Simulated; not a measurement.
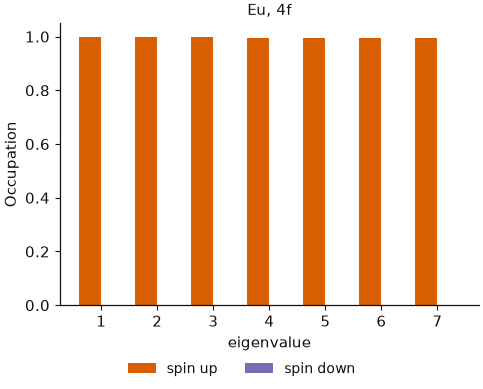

Eigenvalues of the local occupation matrix of the f shell (Löwdin-orthogonalised atomic projectors).

The input:

```
crystal:
  lattice:
    - [3.8079979286, 0.0, 0.0]
    - [0.0, 3.8079979286, 0.0]
    - [0.0, 0.0, 3.8079979286]
  atoms:
    - { symbol: Eu, position: [0.0, 0.0, 0.0], spin: 7.0 }
    - { symbol: Zn, position: [0.5, 0.5, 0.5] }
basis:
  ecutwfc: 420
  ecutrho_ratio: 4
kpoints:
  mp_grid: { grid: [4, 4, 4] }
hamiltonian:
  xc: pbe
  hubbard: { sites: [{ species: Eu, l: f, u_eff: 7.0 }] }
scf:
  occupations: { method: gaussian, width: 0.05 }
output:
  forces: true
  stress: true
  eigenvalues: true
  populations: true
  hubbard: { sites: [{ species: Eu, l: f }] }
magnetization:
  spin_polarized: true
```

Run as:
```bash
dft run input.yaml --threads 4 --pin off --max-ram 9216MiB --backend cpu --events-out ev --progress --plain --runs-dir out
```

What configuration do these occupations show?

Answer. Counting eigenvalues over 0.6 as filled, Eu has 7 filled f states (f⁷), 7 up and 0 down; the eigenvalues sum to 7.0.

The k mesh is coarse for this system. Spin-orbit coupling is left out, which matters for Eu. Open shells can settle in several states, and this one need not be the lowest.

Timing: the PBE+U single point behind this (2 atoms in its input) needed 2.5 s of wall time on 4 threads of Arm Neoverse V1, with a peak memory of 0.39 GiB. The host was shared with other jobs. The program was a development build.
